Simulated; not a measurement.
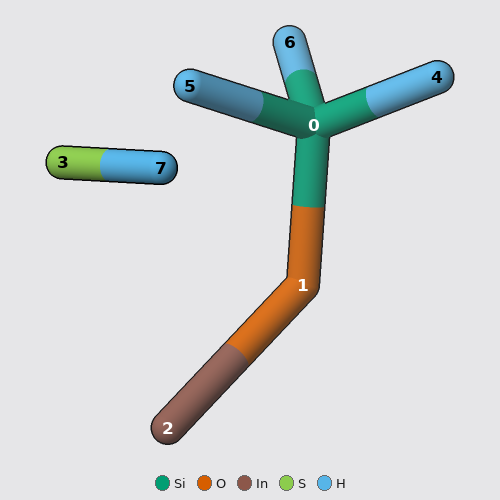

Starting geometry of the run. Atoms are numbered from 0, in the order of the input.

Input:

```yaml
crystal:
  periodic: [false, false, false]
  atoms:
    - {symbol: Si, position_ang: [0.721830, 0.833119, 0.276501]}
    - {symbol: O, position_ang: [1.503516, -0.479707, -0.169996]}
    - {symbol: In, position_ang: [0.808148, -2.272008, -1.057769]}
    - {symbol: S, position_ang: [-1.928525, -0.732734, -0.750072]}
    - {symbol: H, position_ang: [0.663608, 1.077900, 1.745752]}
    - {symbol: H, position_ang: [-0.826828, 0.573840, -0.144201]}
    - {symbol: H, position_ang: [1.096749, 2.083032, -0.442411]}
    - {symbol: H, position_ang: [-2.038498, -1.083452, 0.542205]}
basis:
  gaussian: {orbitals: def2-SVP}
magnetization: {spin_polarized: true, initial_magnetization: 1}
hamiltonian: {xc: {name: PBE}, dispersion: d4}
md: {timestep: 2 fs, n_steps: 30, ensemble: nvt_nose_hoover, temperature: 500, initial_velocities: maxwell_boltzmann, seed: 27}
```

It was started with:

```sh
dft run in.yaml --threads 2 --pin off --events-out ev --progress --plain --max-ram 22528MiB --backend cpu
```

Result (its end):

```
mean field -25981.17517292 eV, -954.7905769317 hartree, gradient 1.7e-5 eV, S^2 0.752031; 0 other end points of the search recorded, 0 dependent functions left out
the calculation of the forces begins
reference -25981.17521318 eV, -954.7905784112 hartree; 32, 31 occupied and 64, 65 virtual orbitals, 1092 factors
1092 factors; their error is unknown
mean field -25981.17517292 eV, -954.7905769317 hartree, gradient 1.7e-5 eV, S^2 0.752031; 1 other end points of the search recorded, 0 dependent functions left out
the calculation of the forces begins
reference -25981.17521318 eV, -954.7905784112 hartree; 32, 31 occupied and 64, 65 virtual orbitals, 1092 factors
md step    30: t =    60.00 fs  T =   261.6 K  F+E_penalty+E_count = -25981.44549557 eV  E_kin = 0.202901 eV  conserved = -25981.26821028 eV  (32 SCF iters, 5 dispersion substeps)
Total energy: -25981.44553583 eV, -954.8005125853 hartree
Atom 0 at     0.782655     0.850126     0.273144 Å, force     0.715218    -0.319485    -0.129434 eV/Å
Atom 1 at     1.702714    -0.494062    -0.179812 Å, force    -0.739964     1.305034     0.365071 eV/Å
Atom 2 at     0.809741    -2.261231    -1.051174 Å, force    -0.006576    -0.119178    -0.026523 eV/Å
Atom 3 at    -2.078575    -0.770289    -0.770832 Å, force     0.555750     0.131974     0.868133 eV/Å
Atom 4 at     0.179013     0.736705     1.685111 Å, force     0.249192     0.111717    -0.251634 eV/Å
Atom 5 at    -0.879058     0.171711    -0.545237 Å, force    -0.261744     0.192150    -0.171062 eV/Å
Atom 6 at     1.420118     2.315360     0.098535 Å, force    -0.395020    -1.222195     0.054139 eV/Å
Atom 7 at    -2.090430    -0.851583     0.621346 Å, force    -0.116856    -0.080017    -0.708690 eV/Å
Dipole moment:    -0.086924    -0.231260     0.011577 e Å
```

Self-consistency was reached.

Run time: the run behind this (8 atoms in its input) took 81 s (wall time) on 2 threads of AMD EPYC 7R13. The host was shared, and the program was a development build.
